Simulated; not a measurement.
# How the atoms sit in RbH

RbH in the hexagonal space group P6₃/mmc, a = 4.955 Å and c = 5.890 Å. Cell and atoms were relaxed with PBEsol.

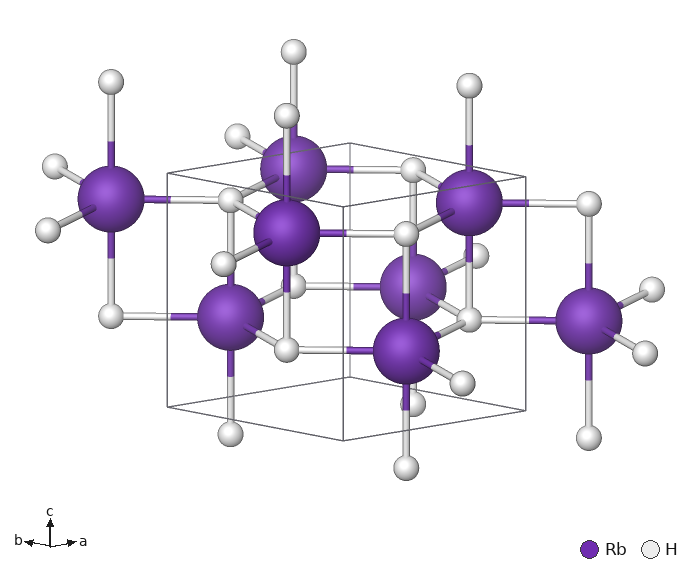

Thin lines mark the conventional cell. Atoms beyond the cell are drawn where they complete the neighbours of those inside.

Each Rb has five H neighbours, 2.86–2.94 Å away, at the corners of a trigonal bipyramid. The RbH₅ trigonal bipyramids share edges and corners with one another. Each H is bound to five Rb. The bonds link all atoms into one three-dimensional net.

With 2 formula units in a cell of 125.2 Å³ the density is 2.29 g/cm³. The structure was constructed for the calculation and doesn't come from an experiment.

Cost of the run (cell relaxation, PBEsol, RbH, 4 atoms, k-mesh 6×6×4, cutoff 420 eV): 2.9 s of wall time on 4 threads of Intel Xeon Platinum 8375C at 2.90GHz (Ice Lake), shared host.
